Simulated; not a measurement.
Single-point calculation, with input and output: As

As (8 atoms in the cell), computed with DFT PBE, scalar-relativistic, plane waves, PAW, no spin polarisation.

The structure was made by a generator, so it may or may not be a known phase. Figures and captions count atoms from 1; the log counts them from 0 in places.

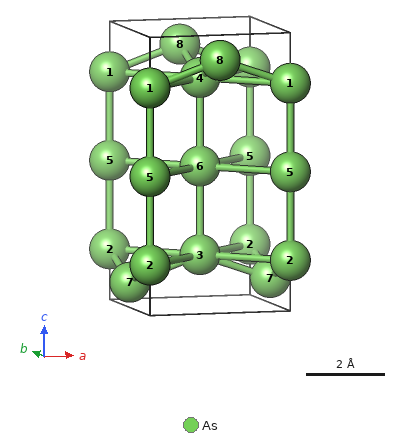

Figure 1. The structure (ball-and-stick view of the cell of the calculation, seen slightly off an axis; atoms are numbered from 1 in the order of the input). An atom can appear more than once, as a periodic image.

**Input file**
```yaml
crystal:
  lattice:
    - [3.77600847, 0.0, 0.0]
    - [0.0, 3.77600847, 0.0]
    - [0.0, 0.0, 7.2411957]
  atoms:
    - { symbol: As, position: [0.0, 0.0, 0.81825642] }
    - { symbol: As, position: [0.0, 0.0, 0.18174358] }
    - { symbol: As, position: [0.5, 0.5, 0.18174358] }
    - { symbol: As, position: [0.5, 0.5, 0.81825642] }
    - { symbol: As, position: [0.0, 0.0, 0.5] }
    - { symbol: As, position: [0.5, 0.5, 0.5] }
    - { symbol: As, position: [0.0, 0.5, 0.09100248] }
    - { symbol: As, position: [0.5, 0.0, 0.90899752] }
basis:
  ecutwfc: 420
kpoints:
  mp_grid: { grid: [4, 4, 4] }
hamiltonian:
  xc: pbe
scf:
  occupations: { method: gaussian, width: 0.1 }
  lower_state_search: "off"
output:
  forces: true
  stress: true
  eigenvalues: true
```

Machine: 1 thread of Arm Neoverse N1, 60 GiB of memory available, shared host.

Run as:
```bash
dft run input.yaml --threads 1 --pin off --max-ram 2560MiB --backend cpu --events-out ev --progress --plain --runs-dir out
```

**The program's output**
```
Engine: dft, aarch64-unknown-linux-gnu
Pseudopotentials: kind: paw
Pseudopotential: As, paw, valence charge 15, recommended cutoff 420 eV (normal), As.paw
Functional definition: PBE
  parameter kappa = 0.804
  parameter beta = 0.06672455060314922
  exchange = pbe_x(kappa = kappa, mu = beta*pi^2/3)
  correlation = pbe_c(beta = beta)
Crystal: 8 atoms, lattice volume = 103.247 Å³
Basis set: ecut = 420 eV, 2009 PW (Γ), exchange–correlation on 54×54×100 points (8 copies of the dense FFT grid, shifted against one another)
Bands: 72, of which v1, the nominal top of the filled ones, is band 60 counted from 1 (59 counted from 0)
Symmetry: 16 space group operations
Space group: P4/nmm (ITA 129), of the structure as read, at distance tolerance 4.7e-5 Å
k-points: 18 of 64
Non-local potential: As, projectors of the file, l = 0: 2, l = 1: 2, l = 2: 3, l = 3: 1
PAW form: soft (Blöchl's): semilocal exchange-correlation on the pseudo side does not see the compensation charge
PAW one-centre angular grid: As, 590 points (default); XC on 64 Gauss nodes
Initial density: superposition of atomic densities (neutral atoms: chi_scale 0, normalization atom), corrected by the library's trained network
Initial wavefunctions: pseudopotential atomic-orbital guess
Functional: x = pbe(κ = 0.804, μ = 0.2195149727645171), c = pbe(β = 0.06672455060314922)
SCF iter   1: F=—  HF=-38821.451009 eV  |F-HF|=—  |Δ(HF+E_count)|=         —  Δρ=6.91e-3  dr2=9.66e-2  ethr=1.77e-3  ⟨swp⟩=6.1  Hψ=4637  notcnv=0  defer=10
preconditioner: auto → Resta (q_TF=auto, 2.798 Å⁻¹)  ε∞=2.6  [insulator: Δε(μ)=0.132 eV  Ē_g=31.578 eV  σ=0.100 eV  W_gap=0.62  n_scr=38 (ndim 8)  ℏωp=40.0 eV  f_vac=0.001  D(μ)=1.76/eV (n_scr^D=8)  ε∞_Penn≈2.6]
SCF iter   2: F=—  HF=-38821.435534 eV  |F-HF|=—  |Δ(HF+E_count)|=   1.55e-2  Δρ=3.69e-3  dr2=1.77e-2  ethr=8.05e-5  ⟨swp⟩=1.6  Hψ=1529  notcnv=0  defer=19
SCF iter   3: F=—  HF=-38821.432624 eV  |F-HF|=—  |Δ(HF+E_count)|=   2.91e-3  Δρ=6.59e-4  dr2=3.45e-4  ethr=1.48e-5  ⟨swp⟩=2.0  Hψ=2229  notcnv=0  defer=9
automatic band count: iteration 3 solves 71 bands in place of 72: the levels show a gap, and the empty bands left out lie too high to hold charge; the band table lists the bands solved (type scf.n_extra_bands for more)
SCF iter   4: F=—  HF=-38821.432492 eV  |F-HF|=—  |Δ(HF+E_count)|=   1.32e-4  Δρ=2.60e-4  dr2=5.20e-5  ethr=2.87e-7  ⟨swp⟩=2.0  Hψ=2275  notcnv=0  defer=9
SCF iter   5: F=—  HF=-38821.432503 eV  |F-HF|=—  |Δ(HF+E_count)|=   1.16e-5  Δρ=7.17e-5  dr2=3.41e-6  ethr=4.33e-8  ⟨swp⟩=2.0  Hψ=2274  notcnv=0  defer=9
SCF iter   6: F=—  HF=-38821.432504 eV  |F-HF|=—  |Δ(HF+E_count)|=   1.12e-6  Δρ=1.33e-5  dr2=1.39e-7  ethr=2.84e-9  ⟨swp⟩=2.0  Hψ=1429  notcnv=0  defer=9
SCF iter   7: F=-38821.432504 eV  HF=-38821.432504 eV  |F-HF|=1.17e-8  |Δ(HF+E_count)|=   8.22e-8  Δρ=2.10e-6  dr2=5.36e-9  ethr=8.33e-11  ⟨swp⟩=8.2  Hψ=5613  notcnv=0
SCF 1 converged in 7 iterations: F = -38821.432504 eV  dr2 = 5.36e-9
  greatest PAW one-centre occupation: 1.000 electrons in one spin orbital (limit 2), on the As atom at site 7 (counted from 0), in its partial waves of l = 2
```

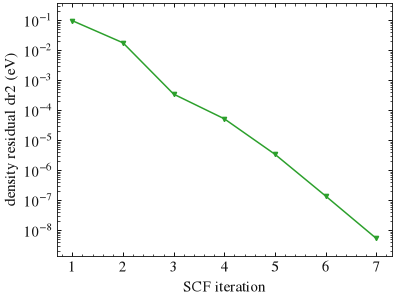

Figure 2. Convergence of the self-consistent field: density residual dr2 against the SCF iteration. The residual falls at every step.

```
SCF converged after 7 iterations
Free energy (F): -38821.432504 eV
Harris-Foulkes:  -38821.432504 eV  (|F-HF|=1.17e-8)
Internal energy: -38821.421356 eV  (E = F + TS)
E sigma→0 (E₀):  -38821.426930 eV
Entropy (-TS):   -0.011148 eV (-1.393 meV/atom)
Fermi energy:    20.529278 eV
--- Per-component energies (eV) ---
  E_band       = -842.610902
  E_kinetic    = 924.120603
  E_local      = -11219.729482  (includes V_loc(G=0)·N_el)
  E_nonlocal   = -5357.265634
  E_hartree    = 6818.259523
  E_xc         = -677.315510
  E_vxc        = -691.667576  (∫ρ·V_xc dr)
  E_paw        = -14678.932036  (= ΣΔE_a)
  E_vpaw       = 1865.406814  (= ΣTr[D̂ρ^β])
  E_aug_tail   = 0.000066  (compensation charges beyond the density's cutoff)
  E_ewald      = -14630.558887
  E_smearing   = -0.011148  (= −TS)
  E_closure    = -0.000000  (closes the sum)
  Σ components = -38821.432504   (vs F -38821.432504, Δ=0.00e0)
--- Forces (eV/Å), atoms counted from 1 ---
  atom   1  As     0.00000000     0.00000000    -6.34692969
  atom   2  As    -0.00000000     0.00000000     6.34692969
  atom   3  As    -0.00000000     0.00000000     6.34692969
  atom   4  As     0.00000000     0.00000000    -6.34692969
  atom   5  As     0.00000000     0.00000000     0.00000000
  atom   6  As    -0.00000000     0.00000000    -0.00000000
  atom   7  As     0.00000000     0.00000000    -9.64831192
  atom   8  As    -0.00000000     0.00000000     9.64831192
  max |Σ_I F_I| component: 1.78e-15 eV/Å
--- Stress (GPa, compression-positive) ---
      155.662532      -0.000000      -0.000000
       -0.000000     155.662532      -0.000000
       -0.000000      -0.000000     109.583719
  P = ⅓ Tr σ = 140.3029 GPa (1403.029 kbar)
--- Band table (eV; the first three rows and the last of 18) ---
  k-point 0: bands = ["-17.5018", "-17.4985", "-17.2637", "-17.2148", "-17.0302", "-17.0174", "-16.9757", "-16.9757", "-16.9683", "-16.9683", "-16.7335", "-16.7010", "-16.6583", "-16.6583", "-16.6449", "-16.6449", "-16.5857", "-16.5261", "-16.4933", "-16.4890", "-16.4880", "-16.4820", "-16.4805", "-16.4720", "-16.4720", "-16.4689", "-16.4689", "-16.4596", "-16.3067", "-16.2921", "-16.0805", "-16.0647", "-16.0487", "-16.0487", "-16.0191", "-16.0180", "-16.0180", "-16.0155", "-15.9470", "-15.9017", "-1.1881", "1.7930", "4.7752", "8.6440", "9.3541", "9.3541", "10.9149", "11.1045", "11.9017", "11.9017", "11.9113", "12.1264", "14.5966", "15.9856", "15.9856", "16.8055", "19.1155", "19.5817", "19.5817", "20.6912", "20.8543", "22.3757", "22.3757", "23.5329", "23.6614", "23.6614", "23.8308", "24.5193", "24.5196", "24.5196", "26.4169"]
  k-point 1: bands = ["-17.5017", "-17.4986", "-17.2637", "-17.2148", "-17.0298", "-17.0180", "-16.9757", "-16.9757", "-16.9683", "-16.9683", "-16.7274", "-16.7038", "-16.6594", "-16.6594", "-16.6445", "-16.6445", "-16.5714", "-16.5234", "-16.4962", "-16.4933", "-16.4889", "-16.4820", "-16.4805", "-16.4776", "-16.4716", "-16.4716", "-16.4682", "-16.4682", "-16.3062", "-16.2921", "-16.0783", "-16.0647", "-16.0490", "-16.0490", "-16.0181", "-16.0181", "-16.0158", "-16.0155", "-15.9470", "-15.9017", "-1.1606", "1.6061", "5.2627", "8.7820", "9.3770", "9.3770", "9.7310", "10.2890", "11.8160", "11.8160", "12.4310", "13.1060", "15.4035", "16.1558", "16.1558", "17.2333", "17.2775", "19.7738", "19.7738", "20.9629", "22.1197", "22.1197", "22.5189", "22.5189", "22.5368", "23.0169", "23.6646", "23.8572", "24.9214", "25.0942", "25.0942"]
  k-point 2: bands = ["-17.5016", "-17.4988", "-17.2637", "-17.2148", "-17.0294", "-17.0185", "-16.9757", "-16.9757", "-16.9683", "-16.9683", "-16.7176", "-16.7101", "-16.6603", "-16.6603", "-16.6442", "-16.6442", "-16.5477", "-16.5171", "-16.5080", "-16.5049", "-16.4934", "-16.4889", "-16.4820", "-16.4805", "-16.4712", "-16.4712", "-16.4675", "-16.4675", "-16.3057", "-16.2922", "-16.0761", "-16.0647", "-16.0492", "-16.0492", "-16.0182", "-16.0182", "-16.0155", "-16.0126", "-15.9470", "-15.9017", "-1.1317", "1.4431", "5.8643", "8.7569", "9.0187", "9.4009", "9.4009", "9.7316", "11.7328", "11.7328", "12.5181", "14.7496", "15.2516", "15.7862", "16.3284", "16.3284", "19.2458", "19.7404", "20.1123", "20.1123", "21.5144", "21.5144", "21.5336", "21.9966", "21.9966", "23.1750", "23.8851", "24.6119", "25.3554", "25.5770", "25.5770"]
  k-point 17: bands = ["-17.4153", "-17.4153", "-17.2832", "-17.2832", "-17.2459", "-17.2459", "-17.1388", "-17.1388", "-17.0932", "-17.0932", "-16.5850", "-16.5850", "-16.5800", "-16.5800", "-16.4972", "-16.4972", "-16.4870", "-16.4870", "-16.4852", "-16.4852", "-16.4532", "-16.4532", "-16.4355", "-16.4355", "-16.4349", "-16.4349", "-16.4136", "-16.4136", "-16.3795", "-16.3795", "-16.0620", "-16.0620", "-16.0528", "-16.0528", "-16.0145", "-16.0145", "-15.9772", "-15.9772", "-15.9623", "-15.9623", "3.5125", "3.5125", "3.8587", "3.8587", "5.8627", "5.8627", "9.9873", "9.9873", "10.5560", "10.5560", "12.2976", "12.2976", "14.1747", "14.1747", "16.4715", "16.4715", "21.1248", "21.1248", "22.6457", "22.6457", "23.3398", "23.3398", "25.4389", "25.4389", "26.1812", "26.1812", "26.2019", "26.2019", "26.6168", "26.6168", "27.9193"]
```

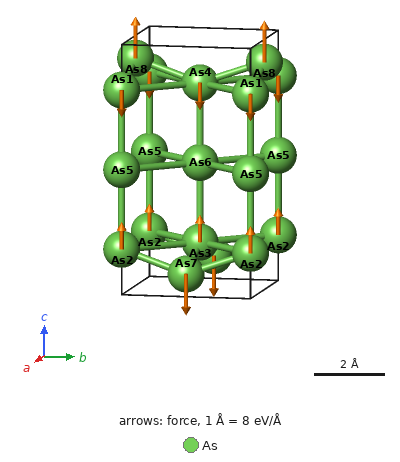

Figure 3. Forces on the atoms as orange arrows (ball-and-stick view of the cell of the calculation, seen slightly off an axis; atoms are numbered from 1 in the order of the input). The largest act on As7, As8 (9.65 eV/Å); As1, As2, As3, As4 (6.35 eV/Å). The geometry is not a stationary point of this energy.

**Key numbers**

| quantity | value |
| --- | --- |
| outcome | converged |
| space group (tolerance 0.01 Å) | P4/nmm (129) |
| electrons treated | 120 |
| free energy | −38821.4325 eV |
| Fermi energy | 20.529 eV |
| gap on the k-point mesh | none (metallic) |
| pressure | 140.30 GPa |
| largest force (length of the vector) | 9.648 eV/Å |
| wall time | 13 s |
| peak memory | 0.39 GiB |

**Remarks**

The cell is under a pressure of 140 GPa at this level, so it is not at its equilibrium volume.
